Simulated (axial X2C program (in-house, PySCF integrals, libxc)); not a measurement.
**Relativistic diatomic calculation, with input and output: ZrO**

System: ZrO, single determinant with Ω = 3 (not the lowest found).
Method: PBE0, two-component X2C with atomic mean-field Coulomb and Gaunt terms, Zr dyall-cv3z, O dyall-av3z (cores contracted) (axial X2C program (in-house, PySCF integrals, libxc)).

**Output**
```
two-component X2C + atomic mean field  PBE0
basis functions 215  fitting functions 1018  grid points 5077
iter        total energy     max residual
   1      -3671.933862685     3.25e-06
   2      -3671.933862686     3.98e-06
converged
one-electron -5265.40461699  Coulomb 1619.77159713  exact exchange -30.30623454  xc functional -93.01627926  nuclear repulsion 98.62359202  atomic mean-field constant -1.60192103
```

**The points of the curve**

| R (Å) | E (hartree) | dipole (D; origin at the first atom, positive when the second is positive) | highest filled (eV) | lowest empty (eV) |
| --- | --- | --- | --- | --- |
| 1.494 | −3671.874792 | −1.99 | −4.02 | −1.86 |
| 1.562 | −3671.908924 | −2.65 | −4.22 | −1.97 |
| 1.614 | −3671.923928 | −3.12 | −4.37 | −2.05 |
| 1.665 | −3671.931770 | −3.57 | −4.52 | −2.13 |
| 1.717 | −3671.933863 | −3.99 | −4.67 | −2.20 |
| 1.777 | −3671.930611 | −4.46 | −4.84 | −2.29 |
| 1.837 | −3671.922691 | −4.90 | −5.00 | −2.43 |
| 1.915 | −3671.907633 | −5.43 | −5.20 | −2.60 |
| 2.009 | −3671.884559 | −6.00 | −5.41 | −2.80 |

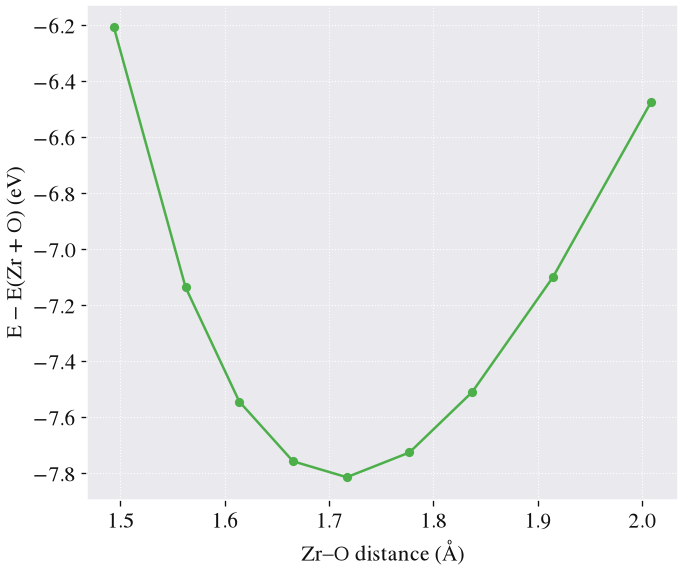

*Energy at 9 bond lengths, for one set of occupations held fixed; the line joins the points.*

A polynomial of degree 6 through 9 points gives rₑ = 1.713 Å, ωₑ = 975.6 cm⁻¹, ωₑxₑ = 3.0 cm⁻¹ and Bₑ = 0.4231 cm⁻¹. The minimum lies 7.81 eV below Zr + O, each computed as one determinant at the same level.

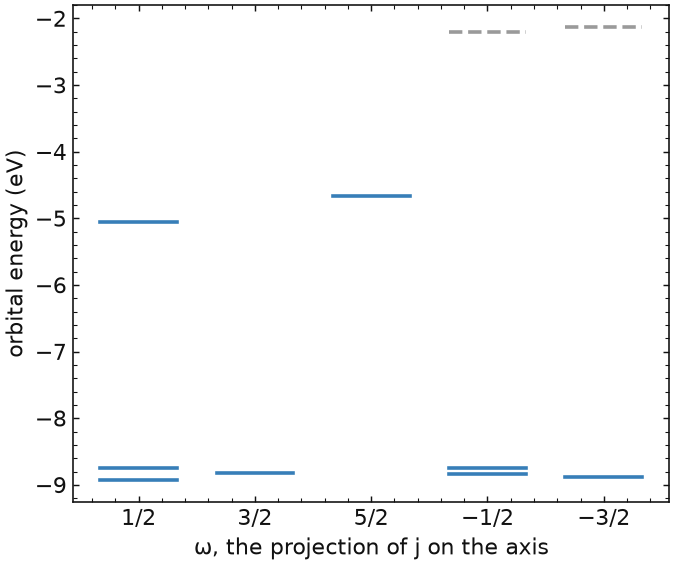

*Orbital energies near the frontier at 1.72 Å, filled (solid) and empty (dashed).*

The highest filled spinor (5/2; 98 % Zr d) lies at −4.67 eV, the lowest empty one (−1/2; 70 % Zr s, 11 % Zr p) at −2.20 eV.

**The input**
```
{"zs": [40, 8], "q": 0, "bas": ["dyall-cv3z", "dyall-av3z"], "levels": ["PBE0", "HF", "r2SCAN"], "cc": true, "r0": 1.84, "thr": -2.0, "nmax": 110, "npts": 10, "nst": 2, "ntry": 8}
```

The line is the task of a batch: nuclear charges, charge, bases, the levels to run, a first guess of the distance and further settings. This report covers PBE0 with spin-orbit coupling. The log is that of the reference distance 1.717 Å, started from orbitals converged before.

Launched within a batch (the task file carries these settings):
```bash
python <driver script> task.json out
```

**Key numbers**

```tsv
quantity	value
outcome	converged
bond length rₑ	1.713 Å
ωₑ	975.6 cm⁻¹
energy at the minimum	−3671.93388 hartree
depth below the fragments	7.81 eV
hardware	1 thread of Arm Neoverse V1, 16 GiB of memory available, shared host
wall time	9.1 s
peak memory	1.8 GiB
```

**Remarks**

Caveats: 9 of the 10 points asked for were kept.
